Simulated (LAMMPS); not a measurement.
# Quenching a melt: 65SiO₂–28SrO–8Al₂O₃ (mol %) glass

115 atoms are held at 4000 K as a melt and then, over the shaded 185 ps, cooled to 300 K at 20 K/ps at fixed volume, with the pair potential of Pedone and co-workers (2006) in LAMMPS; after 10 ps more at zero pressure the cell has 3.10 g/cm³. Dots are single snapshots, and so few atoms make the temperature jump about.

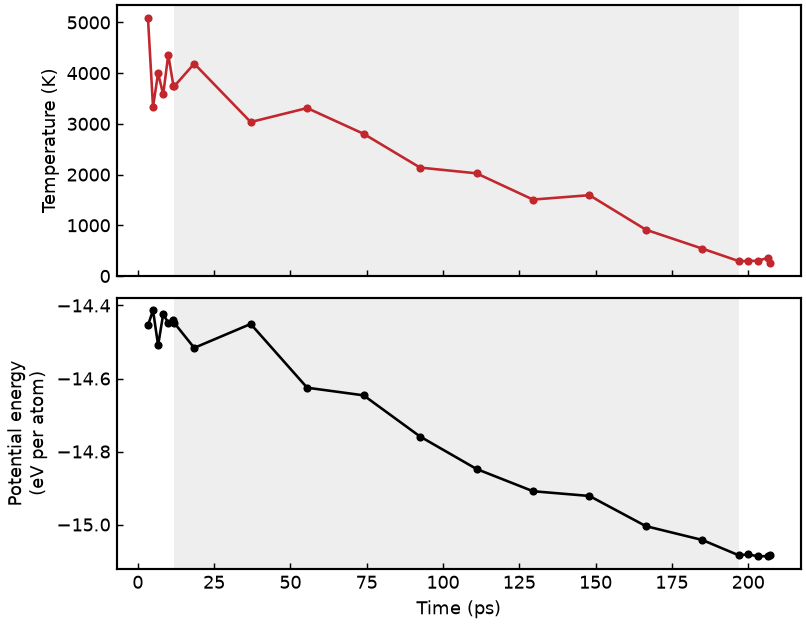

From the melt to the end the potential energy falls by 0.64 eV per atom. Atoms that swing about fixed places lose 3/2 k_B of it for each kelvin, 0.45 eV from the mean 3796 K of the melt to 308 K; the other 0.19 eV goes with the change of structure, and with the wider swings of a melt. 20 K/ps is 2 × 10¹³ K/s, far faster than a real melt is cooled.

Values given without a source come from calculations.

Measured cost: 42 s on 1 thread of Arm Neoverse V2, shared host (LAMMPS, preparing the cell, Sr11Al6Si26O72, 115 atoms).
